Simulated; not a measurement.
# Layer-resolved density of states of BN (10-10), 6 units

The density of states of BN (10-10), 6 units, projected onto the atoms of each layer (PBEsol, 10 × 6 k-points in the plane). Symbols along the top name the layers, the dashed line is the valence edge. The brightest or darkest 1 % of values share one colour.

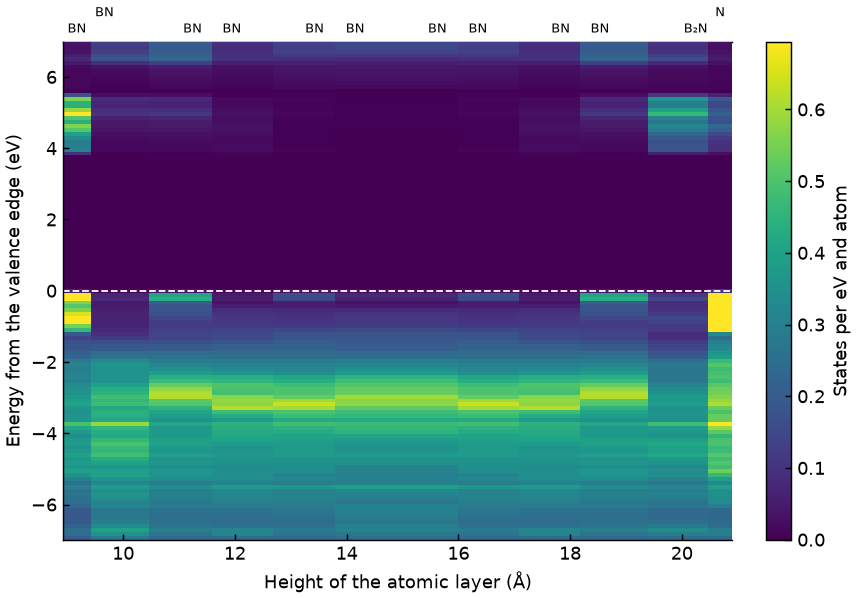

On this mesh of k-points the gap is 3.79 eV, and no layer has states in it. In the top 1 eV of the valence band the N layer at 20.7 Å has the most states per atom (1.03 per eV), in the lowest 1 eV of the conduction band the BN layer at 9.2 Å (0.32). Whether such a sheet can be made isn't tested here.

Unless a measurement is named, the values are calculated.

Run time: 14 s on 4 threads of Intel Xeon 6975P-C (Granite Rapids), shared host (SCF and DOS, PBEsol, BN, 24 atoms, k-mesh 10×6×1, cutoff 420 eV).
